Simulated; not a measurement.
C$_{2}$H$_{5}$B$_{3}$ (charge −1): single-point calculation

- system: C$_{2}$H$_{5}$B$_{3}$ (closo-1,2-C2B3), charge −1, multiplicity 2
- method: UKS TPSS/def2-TZVP

The geometry comes from this level: B3LYP-D4/def2-SVP.

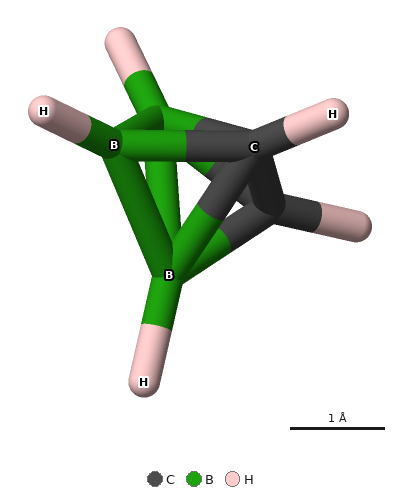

Fig. 1: The structure (stick view, seen at a tilt). Bond lengths as drawn: B–B 1.70 to 1.85 Å, B–C 1.51 to 1.74 Å, B–H 1.19 Å, C–C 1.51 Å and C–H 1.08 to 1.09 Å.

## Input
```yaml
crystal:
  periodic: [false, false, false]
  atoms:
    - {symbol: C, position_ang: [0.092404, 0.557295, 0.703967]}
    - {symbol: B, position_ang: [0.696688, -0.813846, -0.179538]}
    - {symbol: C, position_ang: [0.694548, 0.632418, -0.674680]}
    - {symbol: B, position_ang: [-0.751844, -0.698434, 0.707095]}
    - {symbol: B, position_ang: [-0.757444, 0.162362, -0.761500]}
    - {symbol: H, position_ang: [0.299381, 1.317729, 1.462381]}
    - {symbol: H, position_ang: [1.503508, -1.693922, -0.176415]}
    - {symbol: H, position_ang: [1.362296, 1.375203, -1.097099]}
    - {symbol: H, position_ang: [-1.452019, -1.287003, 1.469237]}
    - {symbol: H, position_ang: [-1.687518, 0.448198, -1.453428]}
basis:
  gaussian: {orbitals: def2-TZVP}
total_charge: -1
magnetization: {spin_polarized: true, initial_magnetization: 1}
hamiltonian: {xc: {name: TPSS}, pseudopotentials: {relativity: scalar}}
scf: {omitted_lower_state_checks: [starts]}
```

Hardware: 4 threads of Arm Neoverse V2, 23 GiB of memory available, shared host.

Launched with:
```bash
dft run in.yaml --threads 4 --pin off --events-out ev --progress --plain --max-ram 3916MiB
```

## What the program printed
```
Error: YAML parse error: error: line 18 column 19: hamiltonian.xc: no functional is named "TPSS"; the names, which are not case-sensitive, are SVWN5, SPW92, PBE, PBE0, PBEsol, revPBE, revPBE0, RPBE, rPW86-PBE, HSE06, wPBEh, LC-wPBE, HISS, HF, BLYP, B3LYP, B3LYP5, BHLYP, CAM-B3LYP, r2SCAN, r2SCANh, r2SCAN0, r2SCAN50, B97, wB97, wB97X, wB97X-V, B97M-V, wB97M-V, B2PLYP, B2GP-PLYP, PBE0-DH, PBE-QIDH
  --> <input>:18:19
   |
16 | total_charge: -1
17 | magnetization: {spin_polarized: true, initial_magnetization: 1}
18 | hamiltonian: {xc: {name: TPSS}, pseudopotentials: {relativity: scalar}}
   |                   ^ hamiltonian.xc: no functional is named "TPSS"; the names, which are not case-sensitive, are SVWN5, SPW92, PBE, PBE0, PBEsol, revPBE, revPBE0, RPBE, rPW86-PBE, HSE06, wPBEh, LC-wPBE, HISS, HF, BLYP, B3LYP, B3LYP5, BHLYP, CAM-B3LYP, r2SCAN, r2SCANh, r2SCAN0, r2SCAN50, B97, wB97, wB97X, wB97X-V, B97M-V, wB97M-V, B2PLYP, B2GP-PLYP, PBE0-DH, PBE-QIDH
19 | scf: {omitted_lower_state_checks: [starts]}
   |
```

## What the run reported

| quantity | value |
| --- | --- |
| outcome | refused by the program |

## Diagnosis

A setting was made wrong on purpose: method. The program refused the input: “YAML parse error: error: line 18 column 19: hamiltonian.xc: no functional is named "TPSS" …”

The run behind this (10 atoms in its input) lasted 0.05 s of wall time on 4 threads of Arm Neoverse V2. The machine was shared, so the time is rough. The program was a development build.
